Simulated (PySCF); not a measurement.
Run report: Si₂H₅O₂F, excited-state calculation

The run: excited-state calculation of Si₂H₅O₂F. Method and program: TDDFT (PBE0)/cc-pVDZ, RKS (PySCF 2.14.0).

The run did not end well. The geometry comes from this level: PBE0-D4/def2-TZVP.

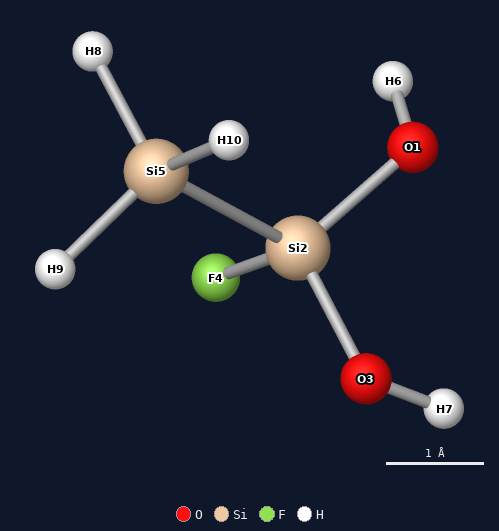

Figure 1. The input geometry (ball-and-stick view, seen at a tilt; atoms are numbered from 1 in the order of the input).

## Input file (job.py)
```python
from pyscf import gto, dft, tdscf

molecule = gto.M(
    atom=[
    ('O', (0.007200, 1.469200, -1.262100)),
    ('Si', (0.056800, -0.069600, -0.706500)),
    ('O', (1.526000, -0.672200, -1.050100)),
    ('F', (-1.089700, -0.879200, -1.479100)),
    ('Si', (-0.309800, -0.300100, 1.585400)),
    ('H', (-0.850400, 1.855900, -1.445800)),
    ('H', (1.935700, -0.429900, -1.883400)),
    ('H', (-1.652700, 0.246100, 1.921000)),
    ('H', (-0.259100, -1.731200, 1.981900)),
    ('H', (0.719200, 0.459800, 2.341400)),
],
    verbose=3,
    max_memory=40,
    basis='cc-pvdz',
)

mf = dft.RKS(molecule, xc='pbe0')
mf.conv_tol = 1e-08
mf.max_cycle = 60
mf.direct_scf_tol = 0.0001
mf.grids.level = 4
mf.kernel()

energy = mf.e_tot
print('Final energy', energy)

td = tdscf.TDDFT(mf)
td.nstates = 3
td.kernel()
td.analyze()
roots = td.e * 27.211386
osc = td.oscillator_strength()
print('state   eV      nm      f')
for i, (w, f) in enumerate(zip(roots, osc), 1):
    print('%3d %9.4f %8.1f %9.5f' % (i, w, 1239.842 / w, f))
```

Run on 1 thread of Arm Neoverse V1, 24 GiB of memory available, shared host.

Launch command:
```bash
OMP_NUM_THREADS=1 python job.py
```

## What the program printed
```
SCF not converged.
SCF energy = -831.968136165702
Final energy -831.9681361657023

WARN: Ground state SCF is not converged
```

## What the run reported

```json
{"quantity": "outcome", "value": "stopped at the time limit"}
{"quantity": "basis functions", "value": "103"}
{"quantity": "wall time", "value": "19 min"}
{"quantity": "peak memory", "value": "0.65 GiB"}
```

The run was cut off by its time limit, so the output is incomplete.
